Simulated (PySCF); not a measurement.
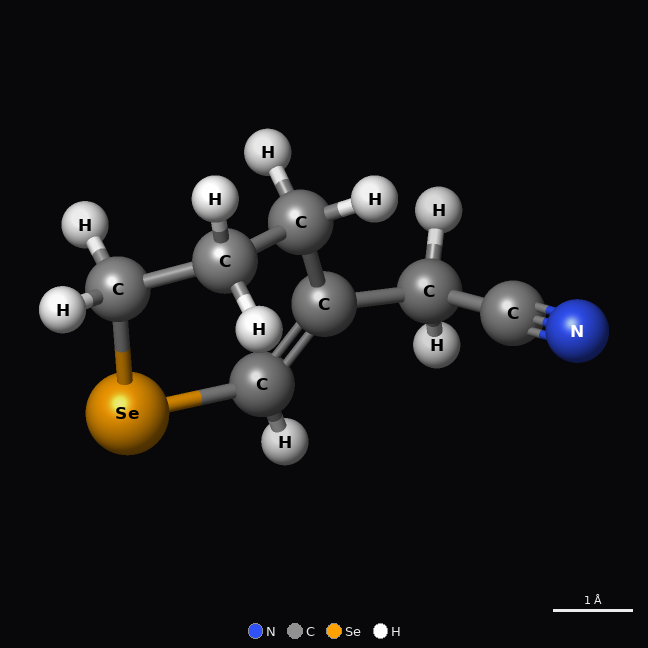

A ball-and-stick model of a molecule.

The computed structure is the end point of a GFN2-xTB optimisation. No frequency run is at hand to confirm it as a minimum.

Describe the molecule.

The molecule is C7H9NSe. SMILES: `N#CCC1=C[Se]CCC1`. Independent rings (smallest set): 1 of 6 members. Among its groups: nitrile, alkene. This geometry has C1 symmetry. Coordination: 1 C linear; 4 C tetrahedral; 2 C trigonal planar; 1 Se bent.

The parts below concern this one geometry. Atoms keep their numbers from picture to picture.

**Geometry**

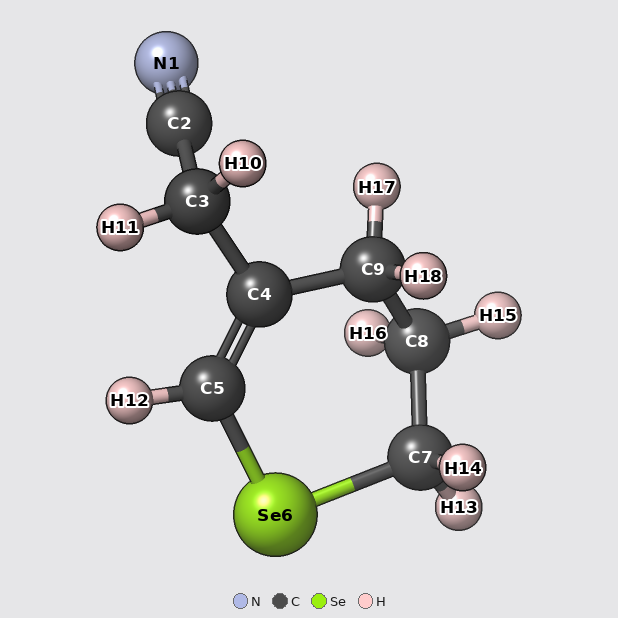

The atoms are numbered. No frequency run is at hand to confirm it as a minimum.

List the bonds and their lengths. Leave out bonds to hydrogen.

```tsv
bond	length (Å)	order
N1–C2	1.143	triple
C2–C3	1.443	single
C3–C4	1.514	single
C4–C5	1.329	double
C4–C9	1.504	single
C5–Se6	1.888	single
Se6–C7	1.968	single
C7–C8	1.517	single
C8–C9	1.526	single
```

**NMR shielding**

The questions are on isotropic NMR shieldings of the H atoms. No frequency run is at hand to confirm it as a minimum. Level of theory: GIAO PBE0/pcSseg-1 NMR shielding, non-relativistic, gas phase (PySCF 2.14.0).

**Which H atom is the most shielded (lowest chemical shift)?**

H16 (29.71 ppm).

**Which H atom is the least shielded (highest chemical shift)?**

H12 (25.37 ppm).

**How wide is the range of H shifts?**

4.34 ppm.

Give the isotropic NMR shieldings of the H atoms atom by atom.

```json
{"atom": "H10", "σ (ppm)": "28.82"}
{"atom": "H11", "σ (ppm)": "28.84"}
{"atom": "H12", "σ (ppm)": "25.37"}
{"atom": "H13", "σ (ppm)": "29.03"}
{"atom": "H14", "σ (ppm)": "28.63"}
{"atom": "H15", "σ (ppm)": "29.43"}
{"atom": "H16", "σ (ppm)": "29.71"}
{"atom": "H17", "σ (ppm)": "29.15"}
{"atom": "H18", "σ (ppm)": "29.69"}
```

**Electronic properties**

No frequency run is at hand to confirm it as a minimum. Properties computed with PBE0/pcSseg-1, gas phase (PySCF 2.14.0).

Predict the main results.

- dipole moment: 3.71 D
- HOMO energy (Kohn–Sham orbital): −6.13 eV
- LUMO energy (Kohn–Sham orbital): −0.26 eV
- HOMO–LUMO gap: 5.87 eV

**Ring current**

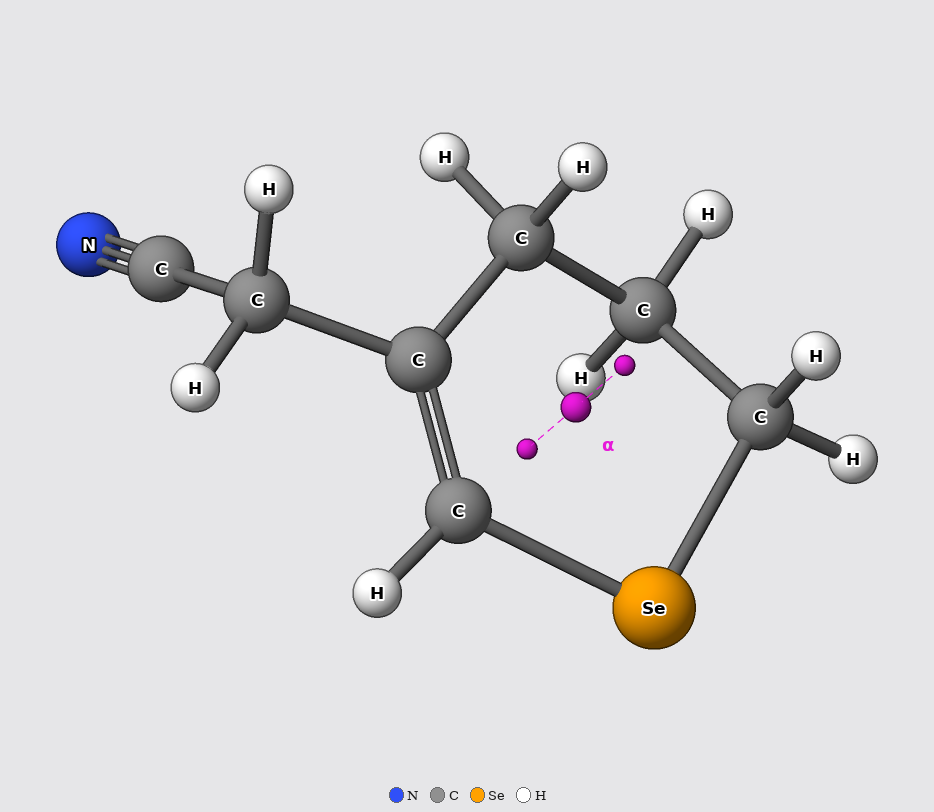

The small points mark where nucleus-independent chemical shifts (NICS) were computed: at the centre of each lettered ring and 1 Å above and below it. No frequency run is at hand to confirm it as a minimum. Method: GIAO PBE0/pcSseg-1 NMR shielding, non-relativistic, gas phase (PySCF 2.14.0).

Give NICS(0), NICS(1) and the out-of-plane component NICS(1)zz for each ring (means of the two sides).

```
ring  members  NICS(0)  NICS(1)  NICS(1)zz
   α     C5Se     −2.4     −1.7        4.2
```

Values in ppm.

**What do the values say about the ring currents?**

Ring α: weak, as in a non-aromatic ring. NICS is one index among several.

**Quadrupole coupling**

No frequency run is at hand to confirm it as a minimum. Electric field gradients from the ground-state density, PBE0/pcSseg-1 (PySCF 2.14.0), non-relativistic apart from any core potentials.

Give the largest field-gradient component, the quadrupole coupling constant and the asymmetry for 14N at N1 (Q = 20.44 mb), 2H at H10 (Q = 2.86 mb), 2H at H11 (Q = 2.86 mb), 2H at H12 (Q = 2.86 mb), 2H at H13 (Q = 2.86 mb).

| atom | V_zz (a.u.) | e²qQ/h (MHz) | η |
| --- | --- | --- | --- |
| N1 | −0.963 | −4.63 | 0.05 |
| H10 | 0.294 | 0.198 | 0.02 |
| H11 | 0.298 | 0.200 | 0.03 |
| H12 | 0.323 | 0.217 | 0.10 |
| H13 | 0.304 | 0.205 | 0.03 |

The geometry is semi-empirical. Around Se such bond lengths and angles can be off by a tenth of an ångström or more and by several degrees, and values that hang on the shape move with them.

The PBE0/pcSseg-1 NMR shielding run behind this (18 atoms in its input) took 72 s of wall time on one thread (processor not recorded).
